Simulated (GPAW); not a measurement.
**STM contrast on Bi2Te2Se quintuple layer monolayer**

Aim: Tersoff-Hamann images of Bi2Te2Se quintuple layer monolayer at several biases.

Method: GPAW, PAW setups; layer in a repeated cell with vacuum, relaxation of atoms and in-plane cell, in the first sound run; inputs show where later runs differ, in GPAW 26.7.0.

**1. The starting structure**

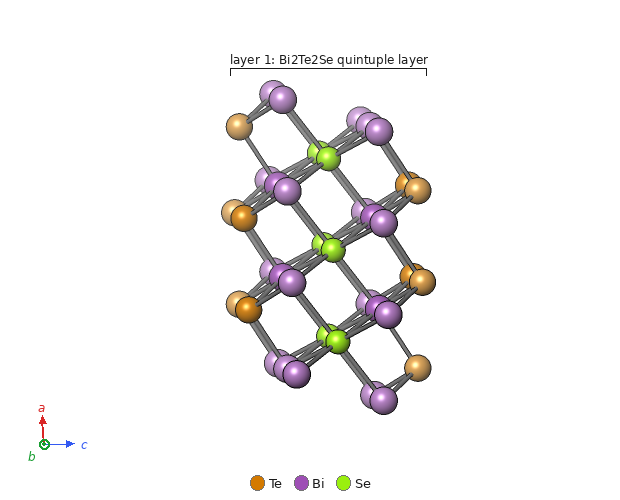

The cell as given, from the side, with the c axis across the page (tellurium orange, bismuth purple, selenium green). 2×1×1 cells are drawn. Some periodic images of atoms are drawn too.

The cell holds 5 atoms: 2 Te, 2 Bi and 1 Se. Cell: a = 4.350 Å, b = 4.350 Å, c = 21.200 Å, α = 90.0°, β = 90.0°, γ = 120.0°. Vacuum lies along c.

**2. Relaxation**

Forces are removed first; all later runs use this geometry.

run.py

```python
import json
import numpy as np
from ase import Atoms
from ase.filters import FrechetCellFilter
from ase.optimize import BFGS
from gpaw import GPAW, PW

slab = Atoms(
    ['Te', 'Bi', 'Se', 'Bi', 'Te'],
    positions=[
        [-0.00000, 2.51147, 7.00000],
        [2.17500, 1.25574, 8.65000],
        [0.00000, 0.00000, 10.60000],
        [-0.00000, 2.51147, 12.55000],
        [2.17500, 1.25574, 14.20000]],
    cell=[[4.35, 0.0, 0.0], [-2.175, 3.76721, 0.0], [0.0, 0.0, 21.2]],
    pbc=[True, True, True])

slab.calc = GPAW(mode=PW(600), xc='PBE', kpts={'size': (9, 9, 1), 'gamma': True},
                 occupations={'name': 'fermi-dirac', 'width': 0.05}, nbands='160%',
                 convergence={'density': 1e-05}, maxiter=200,
                 symmetry={'tolerance': 1e-3}, txt='slab.txt')
result = {}
# The in-plane cell is free; stress needs a cell that repeats along all three vectors
path = []
opt = BFGS(FrechetCellFilter(slab, mask=[1, 1, 0, 0, 0, 1]), maxstep=0.2)
opt.attach(lambda: path.append((slab.get_potential_energy(), slab.positions.tolist(), slab.get_forces().tolist())))
result['relaxed'] = bool(opt.run(fmax=0.02, steps=45))
result['path'] = path
result['cell'] = slab.cell.tolist()
print('in-plane lattice', slab.cell.cellpar().round(4)[[0, 1, 5]])
energy = slab.get_potential_energy()
fermi = slab.calc.get_fermi_level()
v = slab.calc.get_electrostatic_potential().mean((0, 1)) - fermi
n = slab.calc.get_pseudo_density().mean((0, 1))
L = slab.cell[2, 2]
z = np.arange(len(v)) * L / len(v)
low, high = slab.positions[:, 2].min(), slab.positions[:, 2].max()
below, above = np.interp([low - 4.8, high + 4.8], z, v)
slopes = [np.interp(x, z, np.gradient(v, z)) for x in (low - 4.8, high + 4.8)]
eps = np.array([[slab.calc.get_eigenvalues(k, s) for k in range(len(slab.calc.get_ibz_k_points()))]
                for s in range(slab.calc.get_number_of_spins())]) - fermi
top, bottom = eps[eps < 0].max(), eps[eps > 0].min()
dipole = slab.get_dipole_moment()[2]
print(f'energy {energy:.4f} eV, Fermi level {fermi:.4f} eV, dipole {dipole:.5f} e A')
print(f'potential 4.8 A off the faces, from the Fermi level: lower {below:.4f} eV, upper {above:.4f} eV')
print(f'slope of the potential there: lower {slopes[0]:.5f}, upper {slopes[1]:.5f} eV/A')
print(f'nearest levels on the mesh: {top:.4f} and {bottom:.4f} eV')
print('magnetic moment', round(slab.get_magnetic_moment(), 3))
result.update(energy=energy, fermi=fermi, dipole=dipole, below=below, above=above, slopes=slopes, edges=[top, bottom],
              z=z.tolist(), v=v.tolist(), n=n.tolist(), positions=slab.positions.tolist(),
              forces=slab.get_forces(apply_constraint=False).tolist(), moments=slab.get_magnetic_moments().tolist())
json.dump(result, open('result.json', 'w'))
```

Run with:

```
$ OMP_NUM_THREADS=1 OPENBLAS_NUM_THREADS=1 python run.py
```

What it wrote:

```text
Step          Energy          fmax
BFGS:    0      -20.638484        0.904178
BFGS:    1      -20.670648        0.726373
BFGS:    2      -20.726044        0.115720
BFGS:    3      -20.726635        0.114389
BFGS:    4      -20.728429        0.084400
BFGS:    5      -20.729519        0.052852
BFGS:    6      -20.729970        0.018832
in-plane lattice [  4.3347   4.3347 120.    ]
energy -20.7300 eV, Fermi level 0.0197 eV, dipole -0.00050 e A
potential 4.8 A off the faces, from the Fermi level: lower 4.9820 eV, upper 4.9820 eV
slope of the potential there: lower -0.00013, upper 0.00013 eV/A
nearest levels on the mesh: -0.5207 and 0.3680 eV
magnetic moment 0.0
```

It took 4 min on 1 thread of AMD EPYC 9B45 (Zen 5), shared host; peak memory 0.55 GiB.

Numbers from this step:

```yaml
dipole_along_the_normal: -5.04e-4 e·Å
levels_nearest_the_fermi_level_on_the_mesh: -0.5207, 0.3680 eV from the Fermi level
```

The electrostatic potential energy of an electron (without an applied field's), less the Fermi level, planar mean oscillates, so the rows of the table below give means over windows of 1.94 Å about each position, cut where the curve ends. Its maxima inside the range that stand out by 2 % of the span (Å: eV): 7.9: -3.16, 9.8: -0.716, 11.4: -0.716, 13.3: -3.16. Its minima: 7.0: -12.4, 8.7: -13.2, 10.6: -10.2, 12.5: -13.2, 14.2: -12.4.

The electrostatic potential energy of an electron (without an applied field's), less the Fermi level, planar mean by z; means over each step:

| z (Å) | electrostatic potential energy of an electron (without an applied field's), less the Fermi level, planar mean (eV) |
| --- | --- |
| 0.97 | 4.98 |
| 2.91 | 4.98 |
| 4.85 | 4.64 |
| 6.79 | -5.49 |
| 8.73 | -7.14 |
| 10.67 | -4.26 |
| 12.61 | -7.32 |
| 14.55 | -4.97 |
| 16.49 | 4.75 |
| 18.43 | 4.98 |
| 20.37 | 4.98 |

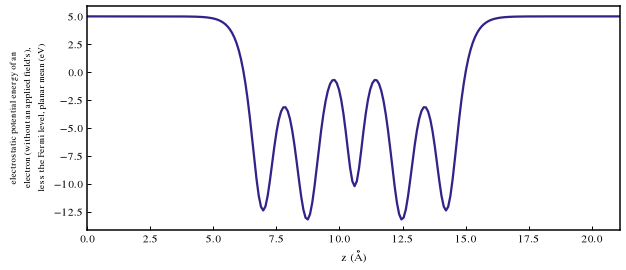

Electrostatic potential energy of an electron (without an applied field's), less the Fermi level, planar mean, plotted against z.

The pseudo valence density, planar mean oscillates, so the rows of the table below give means over windows of 2.12 Å about each position, cut where the curve ends. Its maxima inside the range that stand out by 2 % of the span (Å: e/Å³): 6.5: 0.198, 8.7: 0.889, 10.2: 0.258, 11.0: 0.258, 12.5: 0.889, 14.7: 0.198. Its minima: 6.9: 0.0839, 9.7: 0.210, 10.6: 0.140, 11.5: 0.210, 14.3: 0.0839.

Table of pseudo valence density, planar mean by z; means over each step:

| z (Å) | pseudo valence density, planar mean (e/Å³) |
| --- | --- |
| 1.06 | 0 |
| 3.18 | 1.6e-4 |
| 5.30 | 0.0472 |
| 7.42 | 0.247 |
| 9.54 | 0.401 |
| 11.66 | 0.401 |
| 13.78 | 0.247 |
| 15.90 | 0.0472 |
| 18.02 | 1.6e-4 |
| 20.14 | 0 |

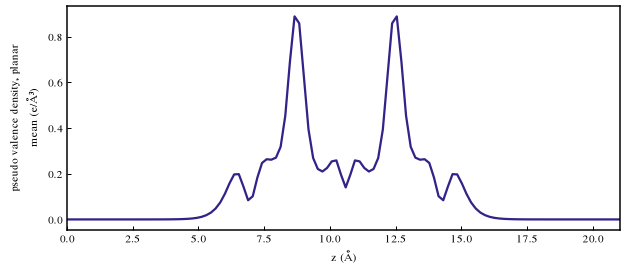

Pseudo valence density, planar mean against z.

The relaxation lowered the energy of the cell by 0.0915 eV (energies extrapolated to zero smearing; the optimiser's log prints free energies). The largest force left on a free atom is 0.019 eV/Å.

**3. Plane waves, PBE**

With the geometry fixed, the planar mean of the potential gives the vacuum level on each side.

This step: GPAW, PAW setups; slab in vacuum (GPAW 26.7.0).

The cell differs from the one that the last finished run ended in (c 21.200 → 21.277 Å).

run.py

```python
import json
import numpy as np
from ase import Atoms
from ase.dft.stm import STM
from gpaw import GPAW, PW

slab = Atoms(
    ['Te', 'Bi', 'Se', 'Bi', 'Te'],
    positions=[
        [-0.00000, 2.50264, 7.00000],
        [2.16735, 1.25133, 8.76712],
        [-0.00000, 0.00000, 10.63861],
        [-0.00000, 2.50264, 12.51010],
        [2.16735, 1.25133, 14.27722]],
    cell=[[4.33471, -0.0, 0.0], [-2.16735, 3.75397, 0.0], [0.0, 0.0, 21.2772]],
    pbc=[True, True, False])

slab.calc = GPAW(mode=PW(400), xc='PBE', kpts={'size': (9, 9, 1), 'gamma': True},
                 occupations={'name': 'fermi-dirac', 'width': 0.05}, nbands='160%',
                 convergence={'density': 1e-05}, maxiter=200,
                 poissonsolver={'dipolelayer': 'xy'},
                 symmetry={'tolerance': 1e-3}, txt='slab.txt')
result = {}
energy = slab.get_potential_energy()
fermi = slab.calc.get_fermi_level()
v = slab.calc.get_electrostatic_potential().mean((0, 1)) - fermi
n = slab.calc.get_pseudo_density().mean((0, 1))
L = slab.cell[2, 2]
z = np.arange(len(v)) * L / len(v)
low, high = slab.positions[:, 2].min(), slab.positions[:, 2].max()
below, above = np.interp([low - 4.8, high + 4.8], z, v)
slopes = [np.interp(x, z, np.gradient(v, z)) for x in (low - 4.8, high + 4.8)]
eps = np.array([[slab.calc.get_eigenvalues(k, s) for k in range(len(slab.calc.get_ibz_k_points()))]
                for s in range(slab.calc.get_number_of_spins())]) - fermi
top, bottom = eps[eps < 0].max(), eps[eps > 0].min()
dipole = slab.get_dipole_moment()[2]
print(f'energy {energy:.4f} eV, Fermi level {fermi:.4f} eV, dipole {dipole:.5f} e A')
print(f'potential 4.8 A off the faces, from the Fermi level: lower {below:.4f} eV, upper {above:.4f} eV')
print(f'slope of the potential there: lower {slopes[0]:.5f}, upper {slopes[1]:.5f} eV/A')
print(f'nearest levels on the mesh: {top:.4f} and {bottom:.4f} eV')
print('magnetic moment', round(slab.get_magnetic_moment(), 3))
result.update(energy=energy, fermi=fermi, dipole=dipole, below=below, above=above, slopes=slopes, edges=[top, bottom],
              z=z.tolist(), v=v.tolist(), n=n.tolist(), positions=slab.positions.tolist(),
              forces=slab.get_forces(apply_constraint=False).tolist(), moments=slab.get_magnetic_moments().tolist())

# Images need the states of the whole zone, up to time reversal
slab.calc = slab.calc.fixed_density(symmetry={'point_group': False}, txt='states.txt', nbands='280%',
                                    convergence={'bands': 'CBM+2.3'})
stm = STM(slab)
result['stm'] = []
for bias in [-1.5, 2.0]:
    height = high + 3.0
    current = stm.get_averaged_current(bias, height)
    x, y, h = stm.scan(bias, current)
    i, f = divmod(height / L * stm.ldos.shape[2], 1)
    I = abs((1 - f) * stm.ldos[:, :, int(i)] + f * stm.ldos[:, :, int(i) + 1])
    print(f'bias {bias} V: mean current at 3.0 A {current:.4e}, corrugation {np.ptp(h):.4f} A')
    result['stm'].append(dict(bias=bias, current=current, h=(h - high).tolist(), I=I.tolist()))
json.dump(result, open('result.json', 'w'))
```

What it wrote:

```text
energy -20.6132 eV, Fermi level 0.0023 eV, dipole -0.00004 e A
potential 4.8 A off the faces, from the Fermi level: lower 4.9841 eV, upper 4.9796 eV
slope of the potential there: lower -0.00015, upper 0.00015 eV/A
nearest levels on the mesh: -0.5213 and 0.3685 eV
magnetic moment 0.0
bias -1.5 V: mean current at 3.0 A 1.1975e-04, corrugation 0.7142 A
bias 2.0 V: mean current at 3.0 A 1.7812e-04, corrugation 0.4942 A
```

Elapsed: 84 s, on 1 thread; peak memory 0.67 GiB.

Numbers from this step:

```
dipole along the normal                    : -4.04e-5 e·Å
levels nearest the Fermi level on the mesh : -0.5213, 0.3685 eV from the Fermi level
upper work function                        : 4.980 eV
lower work function                        : 4.984 eV
corrugation -1.5                           : 0.7142 Å
corrugation 2                              : 0.4942 Å
upper ionisation energy                    : 5.501 eV
```

The electrostatic potential energy of an electron (without an applied field's), less the Fermi level, planar mean oscillates, so the rows of the table below give means over windows of 1.91 Å about each position, cut where the curve ends. Its maxima inside the range that stand out by 2 % of the span (Å: eV): 7.9: -3.12, 9.8: -0.702, 11.5: -0.703, 13.4: -3.13. Its minima: 7.0: -12.4, 8.7: -13.2, 10.6: -10.2, 12.6: -13.2, 14.3: -12.4.

Table of electrostatic potential energy of an electron (without an applied field's), less the Fermi level, planar mean by z; means over each step:

| z (Å) | electrostatic potential energy of an electron (without an applied field's), less the Fermi level, planar mean (eV) |
| --- | --- |
| 0.95 | 4.98 |
| 2.86 | 4.98 |
| 4.77 | 4.74 |
| 6.68 | -5.03 |
| 8.59 | -7.43 |
| 10.50 | -4.34 |
| 12.41 | -7.10 |
| 14.32 | -5.95 |
| 16.23 | 4.47 |
| 18.14 | 4.98 |
| 20.05 | 4.98 |

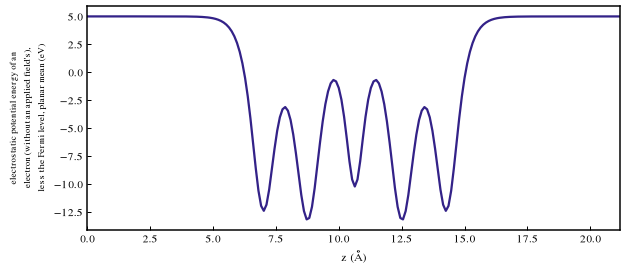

Electrostatic potential energy of an electron (without an applied field's), less the Fermi level, planar mean against z.

The pseudo valence density, planar mean oscillates, so the rows of the table below give means over windows of 2.34 Å about each position, cut where the curve ends. Its maxima inside the range that stand out by 2 % of the span (Å: e/Å³): 6.4: 0.195, 8.7: 0.902, 10.2: 0.263, 11.1: 0.263, 12.6: 0.902, 14.9: 0.195. Its minima: 7.0: 0.0811, 9.8: 0.211, 10.6: 0.140, 11.5: 0.211, 14.3: 0.0811.

Table of pseudo valence density, planar mean by z; means over each step:

| z (Å) | pseudo valence density, planar mean (e/Å³) |
| --- | --- |
| 1.17 | 0 |
| 3.51 | 4.6e-4 |
| 5.85 | 0.0823 |
| 8.19 | 0.424 |
| 10.53 | 0.224 |
| 12.87 | 0.436 |
| 15.21 | 0.0932 |
| 17.55 | 8.5e-4 |
| 19.89 | 1.3e-6 |

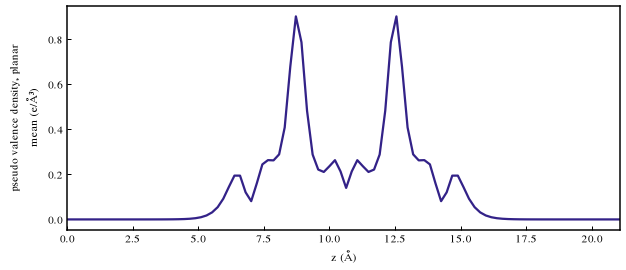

Pseudo valence density, planar mean, plotted against z.

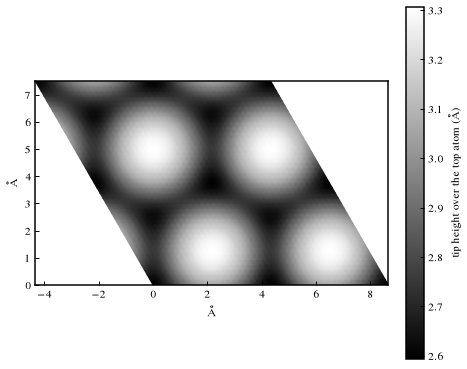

Tip height over the top atom over a1 and a2. Sample bias -1.5 V, constant current at the mean current 3.0 Å over the top atom. The cell is repeated, with its origin at the lower left corner.

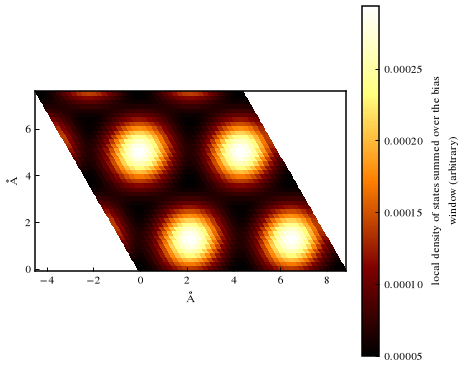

Local density of states summed over the bias window over a1 and a2. Sample bias -1.5 V, constant height 3.0 Å over the top atom. The cell is repeated, with its origin at the lower left corner.

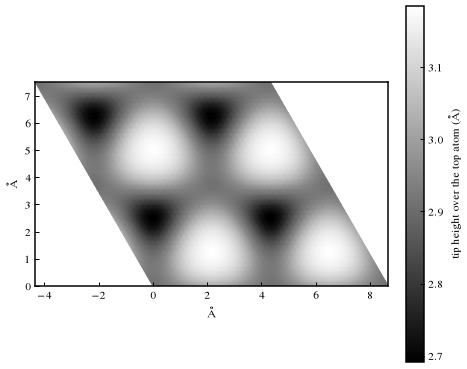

Tip height over the top atom over a1 and a2. Sample bias 2 V, constant current at the mean current 3.0 Å over the top atom. The cell is repeated, with its origin at the lower left corner.

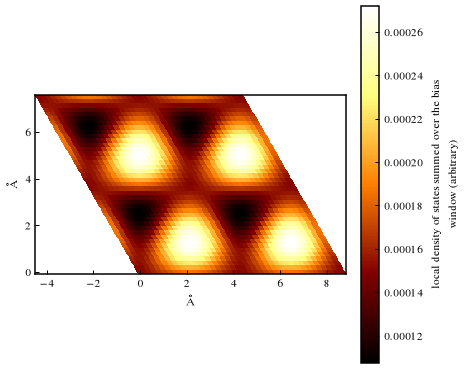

Local density of states summed over the bias window over a1 and a2. Sample bias 2 V, constant height 3.0 Å over the top atom. The cell is repeated, with its origin at the lower left corner.

The layer is gapped, so the Fermi level lies somewhere inside the gap, set by smearing and numerics, and these work functions are no property of the material; the band edges below the vacuum level are. The potential is flat to 1.5e-4 eV/Å where it is read, so the vacuum is wide enough.

**4. Summary of results**

```yaml
work_function_both_faces_fermi_level_placed_in_the_gap_by_the_smearing: 4.98 eV
ionisation_energy_from_the_upper_face_highest_filled_level_on_the_mesh: 5.50 eV
electron_affinity_from_the_upper_face_lowest_empty_kohn_sham_level_on_the_mesh: 4.61 eV
dipole_along_the_normal: -4.0e-5 e Å, near the numerical noise
corrugation_at_minus_1p5_v: 0.714 Å
corrugation_at_2_v: 0.494 Å
```

What this shows: The corrugation at constant current is largest at -1.5 V, where the tip height varies by 0.71 Å over the cell. Negative sample bias images filled states, positive bias empty ones. The levels nearest the Fermi level on the mesh lie 0.890 eV apart, so the slab is gapped there: the smearing puts the Fermi level inside the gap, and from either face the ionisation energy is the work function plus 0.52 eV. Both are Kohn-Sham levels on the mesh, and semilocal gaps are too small, so the affinity tends to come out too large and the ionisation energy too small. The images are of Tersoff-Hamann type: an s-wave tip, no tip-sample forces, heights closer than in a microscope. With elements this heavy, spin-orbit coupling can move band edges by tenths of an eV. Biases count from a Fermi level whose place in the gap is arbitrary, so only their reach past the band edges has a meaning. The layer's cell and atoms come from the relaxation; spin-orbit coupling and temperature are left out.

[Logs are printed without paths, hosts, clocks, repeated set-up lines and the standing remarks that a program may print on its own settings, such as how far it seeks lower states.]

[Hosts, paths, dates, database ids (printed as entryN), source tags and the programs' standing remarks are cut or masked in the printed files.]
